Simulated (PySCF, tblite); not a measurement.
**C5H12GeSSi: geometry, infrared bands and NMR shifts**

Wanted: the infrared bands and NMR shifts of C5H12GeSSi (`CC#C[SiH2][C@H]([GeH3])SC`), by calculation.

The runs use tblite 0.8.0 and PySCF 2.14.0, with density-fitted response routines of our own; the level of theory stands in each step. All values are computed, except where a source is named. Atoms are numbered from 0 throughout.

## 1. The starting structure

20 atoms, charge 0, multiplicity 1; geometry from: force field or distance geometry start.

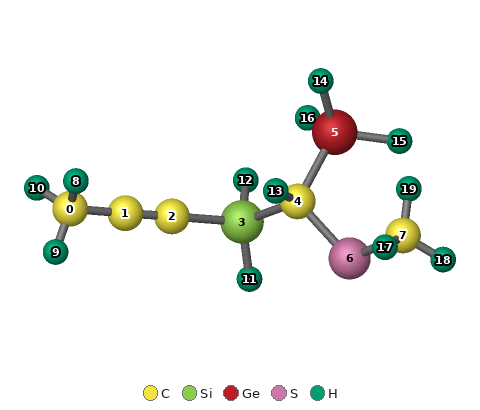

The starting geometry (carbon yellow, silicon green, germanium red, sulfur pink, hydrogen teal), atoms numbered.

## 2. Geometry optimisation with GFN2-xTB

The job: settings as JSON, then the geometry in Å.

```
{"job": {"kind": "relax", "xc": "GFN2-xTB", "basis": "xTB"}, "charge": 0, "multiplicity": 1}
C     -4.244500    -1.431100     0.241600
C     -3.053500    -0.806000    -0.341800
C     -2.044500    -0.306000    -0.787100
Si    -0.527400     0.458400    -1.488300
C      0.858700     0.206700    -0.251800
Ge     1.407600     1.977700     0.356700
S      2.253300    -0.649500    -1.033800
C      3.575000    -0.849700     0.222500
H     -4.074500    -1.547500     1.350500
H     -4.409100    -2.402500    -0.247100
H     -5.162900    -0.787200     0.101400
H     -0.251000    -0.122700    -2.785200
H     -0.716700     1.903800    -1.625500
H      0.452900    -0.355200     0.625400
H      1.053900     2.157000     1.862100
H      2.895000     2.252500     0.052500
H      0.554700     3.012400    -0.408900
H      3.331900    -1.790900     0.768200
H      4.550100    -0.970000    -0.289500
H      3.545800     0.060600     0.855600
```

The run is started by

```bash
> OMP_NUM_THREADS=1 python probes_run.py task.json out
```

One launch serves the whole session: the jobs run in the order shown.

Log:

```text
step      E/eV     max force
  0    -642.51817    1.399
  1    -642.65655    0.771
  2    -642.72399    2.248
  3    -642.74559    2.236
  4    -642.78307    0.363
  5    -642.80218    0.346
  6    -642.83519    0.740
  7    -642.85220    0.594
  8    -642.86822    0.241
  9    -642.87785    0.276
 10    -642.88751    0.378
 11    -642.89527    0.262
 12    -642.90059    0.177
 13    -642.90553    0.205
 14    -642.91250    0.315
 15    -642.92108    0.357
 16    -642.92932    0.234
 17    -642.93547    0.150
 18    -642.93944    0.161
 19    -642.94269    0.173
 20    -642.94580    0.128
 21    -642.94828    0.104
 22    -642.95057    0.125
 23    -642.95314    0.149
 24    -642.95565    0.124
 25    -642.95770    0.105
 26    -642.95939    0.097
 27    -642.96106    0.138
 28    -642.96285    0.120
 29    -642.96433    0.097
 30    -642.96527    0.082
 31    -642.96607    0.079
 32    -642.96717    0.096
 33    -642.96858    0.118
 34    -642.97013    0.113
 35    -642.97146    0.099
 36    -642.97254    0.074
 37    -642.97357    0.076
 38    -642.97472    0.101
 39    -642.97590    0.120
 40    -642.97686    0.098
 41    -642.97761    0.061
 42    -642.97824    0.065
 43    -642.97880    0.074
 44    -642.97944    0.089
 45    -642.98016    0.083
 46    -642.98078    0.054
 47    -642.98125    0.058
 48    -642.98160    0.046
 49    -642.98193    0.051
 50    -642.98239    0.071
 51    -642.98287    0.065
 52    -642.98331    0.042
 53    -642.98368    0.041
 54    -642.98404    0.042
 55    -642.98445    0.048
 56    -642.98489    0.061
 57    -642.98527    0.049
 58    -642.98555    0.037
 59    -642.98582    0.036
 60    -642.98618    0.054
 61    -642.98668    0.071
 62    -642.98719    0.053
 63    -642.98759    0.048
 64    -642.98792    0.041
 65    -642.98826    0.065
 66    -642.98861    0.066
 67    -642.98889    0.036
 68    -642.98910    0.044
 69    -642.98935    0.044
 70    -642.98976    0.079
 71    -642.99029    0.087
 72    -642.99076    0.055
 73    -642.99103    0.042
 74    -642.99122    0.033
 75    -642.99150    0.062
 76    -642.99190    0.076
 77    -642.99229    0.056
 78    -642.99252    0.033
 79    -642.99266    0.033
 80    -642.99282    0.039
 81    -642.99314    0.048
 82    -642.99348    0.047
 83    -642.99378    0.032
 84    -642.99402    0.039
 85    -642.99434    0.042
 86    -642.99479    0.064
 87    -642.99534    0.065
 88    -642.99579    0.055
 89    -642.99606    0.048
 90    -642.99626    0.038
 91    -642.99651    0.039
 92    -642.99682    0.037
 93    -642.99720    0.045
 94    -642.99762    0.058
 95    -642.99810    0.060
 96    -642.99867    0.053
 97    -642.99927    0.041
 98    -642.99972    0.034
 99    -642.99998    0.029
100    -643.00018    0.030
101    -643.00039    0.026
102    -643.00065    0.041
103    -643.00098    0.053
104    -643.00133    0.049
105    -643.00169    0.040
106    -643.00186    0.027
107    -643.00197    0.083
108    -643.00213    0.028
109    -643.00233    0.060
110    -643.00261    0.073
111    -643.00286    0.057
112    -643.00319    0.042
113    -643.00352    0.045
114    -643.00389    0.049
115    -643.00427    0.044
116    -643.00468    0.041
117    -643.00506    0.044
118    -643.00544    0.042
119    -643.00584    0.063
120    -643.00639    0.062
121    -643.00712    0.083
122    -643.00846    0.081
123    -643.01088    0.196
124    -643.01196    0.167
125    -643.01466    0.104
126    -643.01538    0.164
127    -643.01740    0.123
128    -643.01903    0.082
129    -643.02005    0.138
130    -643.02109    0.078
131    -643.02198    0.059
132    -643.02380    0.121
133    -643.02492    0.106
134    -643.02628    0.113
135    -643.02909    0.109
136    -643.03050    0.105
137    -643.03198    0.117
138    -643.03336    0.093
139    -643.03411    0.074
140    -643.03500    0.073
141    -643.03576    0.058
142    -643.03646    0.105
143    -643.03700    0.085
144    -643.03765    0.068
145    -643.03827    0.062
146    -643.03905    0.069
147    -643.03997    0.066
148    -643.04101    0.063
149    -643.04191    0.109
150    -643.04274    0.084
151    -643.04358    0.071
152    -643.04444    0.053
153    -643.04525    0.066
154    -643.04732    0.112
155    -643.04912    0.112
156    -643.05160    0.111
157    -643.05361    0.137
158    -643.05581    0.186
159    -643.05881    0.189
160    -643.06258    0.130
161    -643.06565    0.103
162    -643.06772    0.082
163    -643.06840    0.142
164    -643.06958    0.101
165    -643.07020    0.153
166    -643.07079    0.053
167    -643.07115    0.079
168    -643.07137    0.040
169    -643.07163    0.042
170    -643.07178    0.058
171    -643.07201    0.072
172    -643.07221    0.078
173    -643.07256    0.084
174    -643.07315    0.067
175    -643.07404    0.063
176    -643.07505    0.058
177    -643.07600    0.058
178    -643.07691    0.071
179    -643.07773    0.066
180    -643.07847    0.056
181    -643.07895    0.040
182    -643.07927    0.029
183    -643.07947    0.028
184    -643.07963    0.035
185    -643.07979    0.038
186    -643.07997    0.029
187    -643.08017    0.026
188    -643.08034    0.033
189    -643.08063    0.040
190    -643.08088    0.036
191    -643.08108    0.028
192    -643.08123    0.025
193    -643.08137    0.024
194    -643.08156    0.029
195    -643.08173    0.024
196    -643.08186    0.022
197    -643.08193    0.019
198    -643.08199    0.017
199    -643.08204    0.026
200    -643.08211    0.020
201    -643.08217    0.013
202    -643.08220    0.012
203    -643.08223    0.012
204    -643.08225    0.011
205    -643.08226    0.008
```

The steps of the relaxation: (not every step is listed)

```csv
step,energy from step 0 (eV),largest force (eV/Å)
0,0.0000,1.3992
1,-0.1384,0.7706
2,-0.2058,2.2475
3,-0.2274,2.2358
4,-0.2649,0.3632
5,-0.2840,0.3459
6,-0.3170,0.7403
7,-0.3340,0.5939
8,-0.3500,0.2409
27,-0.4429,0.1382
46,-0.4626,0.0544
65,-0.4701,0.0653
84,-0.4758,0.0390
103,-0.4828,0.0530
122,-0.4903,0.0809
141,-0.5176,0.0576
160,-0.5444,0.1299
179,-0.5596,0.0657
198,-0.5638,0.0167
200,-0.5639,0.0200
201,-0.5640,0.0135
202,-0.5640,0.0117
203,-0.5641,0.0117
204,-0.5641,0.0114
205,-0.5641,0.0083
```

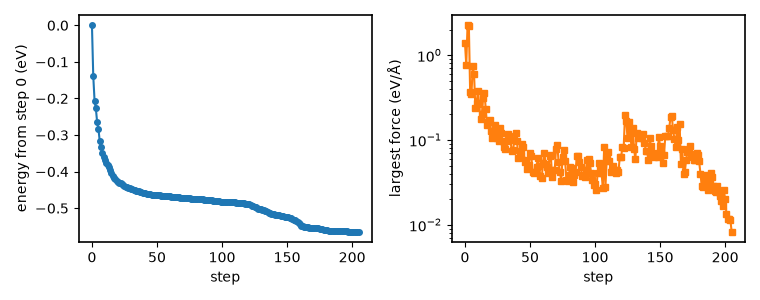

Energy and force, step by step.

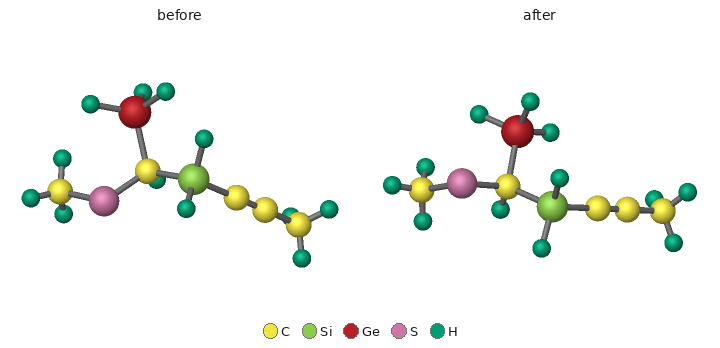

The geometry before (left) and after (right).

Distances of close pairs at the start and the end, largest changes first:

```csv
bond,before (Å),after (Å),change (Å)
Ge5–H14,1.557,1.499,-0.058
Ge5–H16,1.544,1.492,-0.053
C0–H10,1.130,1.090,-0.041
Ge5–H15,1.543,1.502,-0.040
Si3–C4,1.874,1.913,+0.038
C0–H8,1.128,1.090,-0.038
C4–H13,1.118,1.090,-0.028
C7–H17,1.115,1.087,-0.027
```

The end geometry stands in the next job.

## 3. Infrared spectrum with GFN2-xTB

The job: settings as JSON, then the geometry in Å.

```
{"job": {"kind": "ir", "xc": "GFN2-xTB", "basis": "xTB"}, "charge": 0, "multiplicity": 1}
C     -4.168971    -0.779353     0.500066
C     -2.944325    -0.563342    -0.235292
C     -1.920660    -0.382958    -0.846236
Si    -0.355487    -0.114442    -1.782673
C      1.025116     0.019489    -0.465898
Ge     0.748691     1.474614     0.833449
S      2.601008     0.318424    -1.349220
C      3.761673    -0.404069    -0.157861
H     -3.968094    -0.763342     1.571063
H     -4.595751    -1.746110     0.234120
H     -4.888951     0.003173     0.261854
H     -0.054309    -1.271632    -2.631915
H     -0.416991     1.131789    -2.550489
H      1.129398    -0.945052     0.031258
H     -0.404769     1.206611     1.751994
H      1.961420     1.680712     1.696161
H      0.505704     2.764083     0.124307
H      3.609233    -1.479644    -0.110257
H      4.762359    -0.185927    -0.516864
H      3.608559     0.047657     0.820005
```

Log:

```text
mode    cm-1     km/mol
  1     -26.5      0.02
  2      21.1      0.22
  3      41.5      0.07
  4      68.3      2.93
  5      99.0      0.19
  6     116.0      1.27
  7     123.0      1.14
  8     145.7      4.09
  9     159.1      2.56
 10     177.4      1.88
 11     210.7      7.49
 12     253.5      8.07
 13     312.1      0.06
 14     320.4      2.92
 15     432.3     33.93
 16     466.0     25.51
 17     498.0     37.53
 18     534.3     52.75
 19     557.5     17.30
 20     636.0    105.27
 21     687.7    239.63
 22     725.8     43.64
 23     727.1    128.23
 24     762.1    477.21
 25     770.9    111.35
 26     803.0    304.83
 27     850.4     69.94
 28     866.9     81.00
 29     944.9     17.72
 30     945.8      5.46
 31    1013.7      5.62
 32    1015.4      5.70
 33    1047.9     48.59
 34    1108.9      3.86
 35    1115.9      3.51
 36    1315.9      1.52
 37    1381.4      3.10
 38    1445.9      5.01
 39    1447.4      6.93
 40    1447.8      7.32
 41    1453.6      3.25
 42    1949.7    181.88
 43    2029.3    489.86
 44    2085.9    356.27
 45    2229.1    350.79
 46    2239.5    238.28
 47    2321.6    249.34
 48    2935.9     28.76
 49    3000.2     11.95
 50    3004.7     16.47
 51    3005.4     15.97
 52    3011.2     12.33
 53    3011.6     22.89
 54    3055.4      6.07
```

Which atoms move in the most intense modes:

```csv
cm⁻¹,km/mol,atoms
688,239.6,"H11 26 %, H12 25 %, C4 19 %, Si3 14 %"
762,477.2,"H12 30 %, H11 30 %, H16 10 %"
803,304.8,"C4 35 %, H16 20 %, H14 16 %, Si3 12 %"
2029,489.9,"H14 57 %, H15 39 %"
2086,356.3,"H16 86 %, H14 10 %"
2229,350.8,H11 92 %
2240,238.3,H12 93 %
2322,249.3,"C1 53 %, C2 46 %"
```

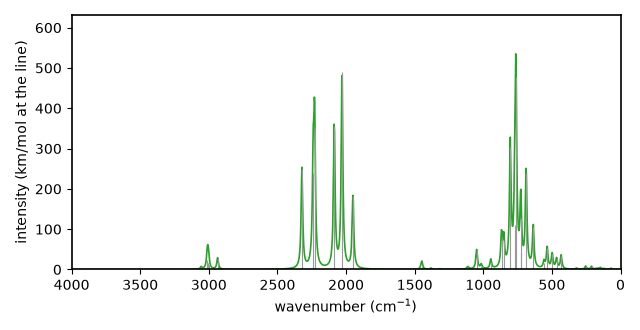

The infrared spectrum from these modes, unscaled. Lines are broadened to a width of 14 cm⁻¹ (Lorentzian).

## 4. NMR shieldings: PBE0/pcSseg-1

The job, as its differences from that of step 3:

```diff
@@ -1,2 +1,2 @@
-{"job": {"kind": "ir", "xc": "GFN2-xTB", "basis": "xTB"}, "charge": 0, "multiplicity": 1}
+{"job": {"kind": "nmr", "xc": "PBE0", "basis": "pcSseg-1"}, "charge": 0, "multiplicity": 1}
 C     -4.168971    -0.779353     0.500066
```

Method: GIAO PBE0/pcSseg-1 NMR shielding, non-relativistic, gas phase.

Log:

```text
coarse grid: 75712 points
cycle   1  E = -2961.2567235332  dE = -4.538e-02  |g| = 9.212e-01  |ddm| = 4.354e+00
cycle   2  E = -2961.2419251254  dE =  1.480e-02  |g| = 9.056e-01  |ddm| = 1.217e+00
cycle   3  E = -2961.3317114568  dE = -8.979e-02  |g| = 1.680e-01  |ddm| = 6.879e-01
cycle   4  E = -2961.3356818631  dE = -3.970e-03  |g| = 1.059e-01  |ddm| = 1.912e-01
cycle   5  E = -2961.3383718514  dE = -2.690e-03  |g| = 1.343e-02  |ddm| = 8.100e-02
cycle   6  E = -2961.3384108457  dE = -3.899e-05  |g| = 4.270e-03  |ddm| = 1.777e-02
cycle   7  E = -2961.3384150740  dE = -4.228e-06  |g| = 1.462e-03  |ddm| = 5.337e-03
final grid: 157216 points
cycle   8  E = -2961.3383636166  dE =  5.872e-07  |g| = 2.203e-03  |ddm| = 5.500e-03
cycle   9  E = -2961.3383615906  dE =  2.026e-06  |g| = 3.537e-03  |ddm| = 5.251e-03
cycle  10  E = -2961.3383648565  dE = -3.266e-06  |g| = 2.862e-04  |ddm| = 3.271e-03
cycle  11  E = -2961.3383648732  dE = -1.668e-08  |g| = 8.347e-05  |ddm| = 2.588e-04
cycle  12  E = -2961.3383648750  dE = -1.832e-09  |g| = 1.174e-05  |ddm| = 7.711e-05
cycle  13  E = -2961.3383648751  dE = -2.547e-11  |g| = 3.176e-06  |ddm| = 1.130e-05
converged SCF energy = -2961.3383648751

GIAO shielding tensors (ppm)
atom      isotropic    diamagn.    paramagn.     s11        s22        s33       span
  0 C      180.891     251.949     -71.058    172.245    172.540    197.887     25.642
  1 C       71.017     276.318    -205.300    -24.862    -22.588    260.502    285.364
  2 C      105.331     257.795    -152.464     18.355     27.572    270.067    251.712
  3 Si     415.466     882.086    -466.620    385.416    408.664    452.319     66.903
  4 C      170.832     257.232     -86.400    147.633    164.854    200.009     52.376
  5 Ge    1563.964    2758.030   -1194.066   1481.693   1524.736   1685.464    203.771
  6 S      563.074    1057.302    -494.228    429.353    488.941    770.928    341.575
  7 C      162.422     251.391     -88.968    139.451    161.501    186.315     46.863
  8 H       29.620      31.967      -2.346     24.259     28.733     35.869     11.611
  9 H       29.641      25.879       3.762     24.475     27.714     36.735     12.261
 10 H       29.628      26.129       3.499     24.580     27.759     36.545     11.965
 11 H       27.052      29.450      -2.399     22.848     25.745     32.562      9.714
 12 H       27.420      29.929      -2.509     23.943     26.161     32.157      8.214
 13 H       30.633      36.189      -5.557     25.745     29.859     36.293     10.548
 14 H       27.655      32.344      -4.689     19.825     23.347     39.793     19.967
 15 H       27.932      31.291      -3.360     20.349     24.317     39.130     18.781
 16 H       28.317      31.298      -2.982     22.117     23.234     39.598     17.481
 17 H       29.523      30.589      -1.066     24.228     27.274     37.066     12.838
 18 H       29.780      28.042       1.738     24.364     26.078     38.898     14.533
 19 H       29.276      31.533      -2.257     23.312     29.743     34.773     11.461
```

It took 2.1 min on 1 thread of Arm Neoverse N1, shared host; peak memory 1.1 GiB.

The references, computed at this level on geometries of the same kind, shield at (ppm): ¹H TMS 31.72, ¹³C TMS 186.9, ²⁹Si TMS 349.2, ³³S CS2 504, ⁷³Ge GeMe4 1331. Their shielding less the atom's gives the shift. The references are single molecules in the gas phase. Atoms listed in one row are averaged.

```csv
atoms,environment,σ (ppm),δ (ppm)
C1,alkyne carbon,71.0,115.9
C2,alkyne carbon,105.3,81.6
C7,methyl carbon bonded to S,162.4,24.5
C4,sp3 CH bonded to Ge and S and Si,170.8,16.1
C0,propargylic methyl carbon,180.9,6.0
H11,hydrogen on a silicon bonded to 2 C,27.05,4.67
H12,hydrogen on a silicon bonded to 2 C,27.42,4.30
"H14, H15, H16",hydrogen on a germanium bonded to C,27.97,3.75
"H17, H18, H19",hydrogen on a methyl carbon bonded to S,29.53,2.19
"H8, H9, H10",hydrogen on a propargylic methyl carbon,29.63,2.09
H13,hydrogen on an sp3 CH bonded to Ge and S and Si,30.63,1.08
Si3,"silicon bonded to 2 C, 2 H",415.5,-66.3
Ge5,"germanium bonded to C, 3 H",1564,-233
S6,sulfide sulfur,563,-59
```

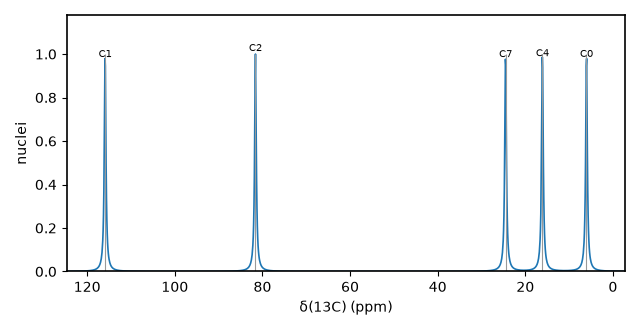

¹³C lines at the computed shifts, without couplings. Lines are broadened to a width of 0.44 ppm (Lorentzian).

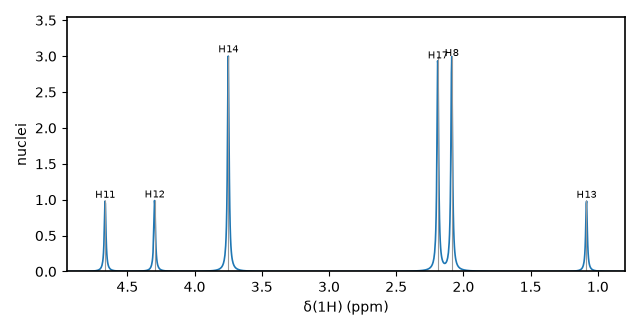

¹H lines at the computed shifts, without couplings. Lines are broadened to a width of 0.01 ppm (Lorentzian).

The run also stored atomic charges by several schemes (e):

```csv
atoms,Mulliken,IAO,Hirshfeld,ESP fit
C0,-0.16,-0.44,-0.09,-0.55
C1,-0.13,0.01,-0.02,0.26
C2,-0.42,-0.39,-0.19,-0.47
Si3,0.73,0.78,0.33,0.45
C4,-0.90,-0.70,-0.20,-0.47
Ge5,0.31,0.48,0.28,0.20
S6,-0.02,0.09,0.00,-0.15
C7,-0.37,-0.50,-0.12,-0.39
```

Hirshfeld charges:

C0 -0.09; C1 -0.02; C2 -0.19; Si3 0.33; C4 -0.20; Ge5 0.28; S6 0.00; C7 -0.12; H8 0.06; H9 0.06; H10 0.06; H11 -0.07; H12 -0.07; H13 0.04; H14 -0.08; H15 -0.07; H16 -0.07; H17 0.04; H18 0.05; H19 0.04

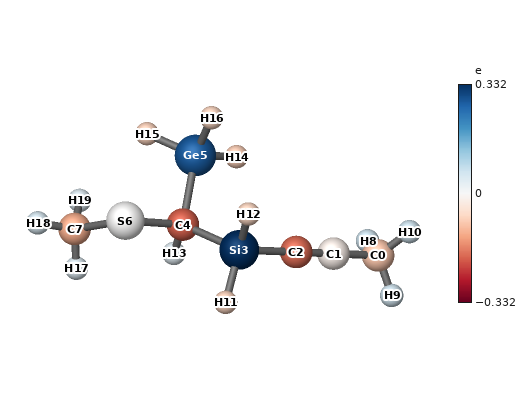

Hirshfeld charges, as colours on the atoms.

Mayer bond orders: C0–C1 1.18, C1–C2 2.53, C2–Si3 1.00, Si3–C4 0.82, C4–Ge5 0.84, C4–S6 0.97, S6–C7 0.99.

The fields below are evaluated on a grid from the run's orbitals.

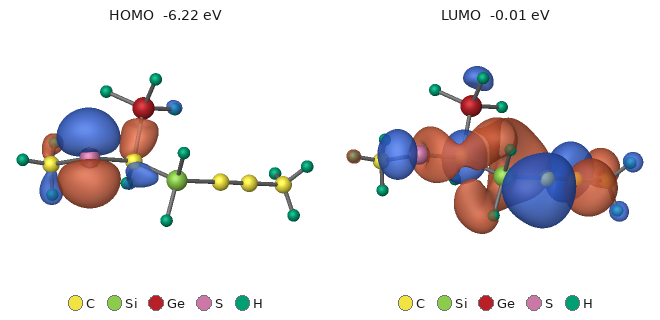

PBE0/pcSseg-1 orbitals near the gap, drawn at the value that encloses 70 % of each; the two colours are the two signs.

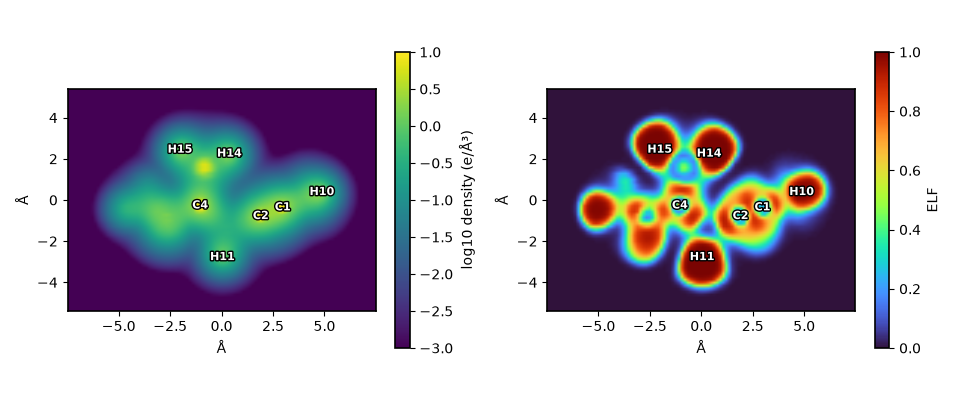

Density (left) and ELF (right) in a plane through or near 7 of the atoms.

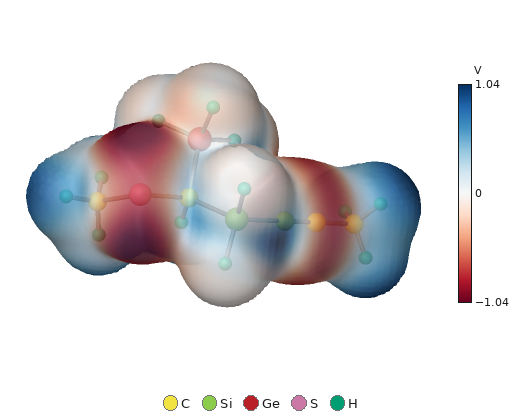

The potential that a unit positive charge feels on the 0.002 e/bohr³ surface, from -1.04 V near S6 to 0.98 V near H9.

## 5. Summary of results

| quantity | value |
| --- | --- |
| strongest single infrared mode (GFN2-xTB) | 2029 cm⁻¹, 490 km/mol |
| zero-point energy (GFN2-xTB) | 87.1 kcal/mol |
| ¹³C shifts against TMS (PBE0/pcSseg-1) | 115.9, 81.6, 24.5, 16.1, 6.0 ppm |
| ¹H shifts against TMS (PBE0/pcSseg-1, means over atoms taken as alike) | 4.67, 4.30, 3.75, 2.19, 2.09, 1.08 ppm |
| ²⁹Si shifts against TMS (PBE0/pcSseg-1) | -66.3 ppm |
| ⁷³Ge shifts against GeMe4 (PBE0/pcSseg-1) | -233 ppm |
| ³³S shifts against CS2 (PBE0/pcSseg-1) | -59 ppm |
| surface potential, least and greatest | -1.04 V and 0.98 V |

Relaxing lowered the energy by 0.564 eV in 205 steps; the close pair that moved most is Ge5–H14, from 1.557 to 1.499 Å. The lowest mode is imaginary (26i cm⁻¹), so the xTB geometry is not a minimum. The strongest single mode, at 2029 cm⁻¹, moves mainly H14 and H15. GFN2-xTB is a fitted tight-binding method: band positions and strengths are rough. Its intensities can rank the bands wrongly. At PBE0/pcSseg-1: The largest span, 342 ppm, is at S6, where the paramagnetic term is -494 ppm. Spin-orbit coupling is left out, which matters for shieldings and couplings at and beside the heavy atoms.
